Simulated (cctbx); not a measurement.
# Structure factors of GaIr: free atoms against the crystal

GaIr (space group Pm3̄m, No. 221), a = 3.059 Å. Static structure factors of the conventional cell, from a PBE density from GPAW (a 450 eV cutoff and 8 × 8 × 8 k-points), are set against those of free spherical atoms at the same places. The geometry is the one relaxed with PBE.

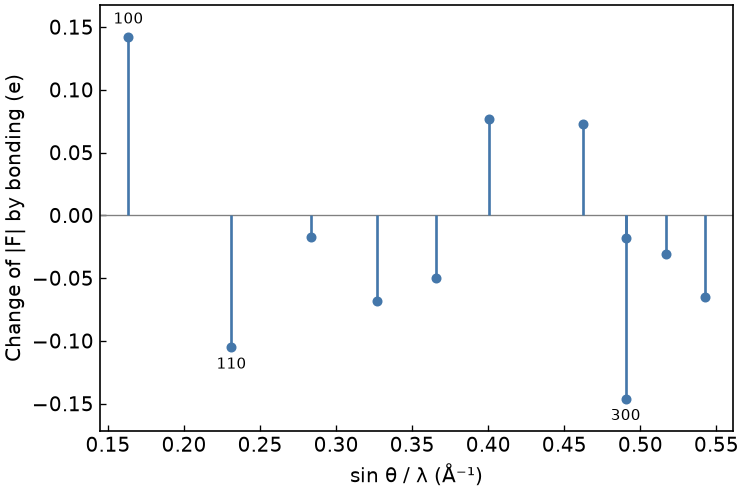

Among the reflections shown the largest change is on 300: |F| goes from 30.56 to 30.42 e, a change of −0.5 %.

| reflection | d (Å) | free atoms (e) | crystal (e) | change (e) |
| --- | --- | --- | --- | --- |
| 100 | 3.059 | 41.74 | 41.88 | 0.142 |
| 110 | 2.163 | 86.48 | 86.38 | −0.105 |
| 111 | 1.766 | 36.94 | 36.92 | −0.017 |
| 200 | 1.529 | 76.37 | 76.30 | −0.068 |
| 210 | 1.368 | 34.10 | 34.05 | −0.050 |
| 211 | 1.249 | 69.40 | 69.48 | 0.077 |
| 220 | 1.081 | 64.07 | 64.14 | 0.073 |
| 221 | 1.020 | 30.56 | 30.55 | −0.018 |

The run says nothing on whether this crystal structure is the stable one.

Values given without a source come from calculations.

Measured cost of this study's runs, whether or not they are used above (GaIr), all on 1 thread of Intel Xeon at 2.80GHz (Skylake/Cascade Lake), shared host:

| program | run | level | atoms | k-mesh | cutoff | wall time |
| --- | --- | --- | --- | --- | --- | --- |
| GPAW | SCF and density | PBE | 2 | 8×8×8 | 450 eV | 14 s |
| cctbx | structure factors | – | – | – | – | 0.47 s |

Each time is that of one step. Some steps read the files of earlier runs, which need not all be listed here.
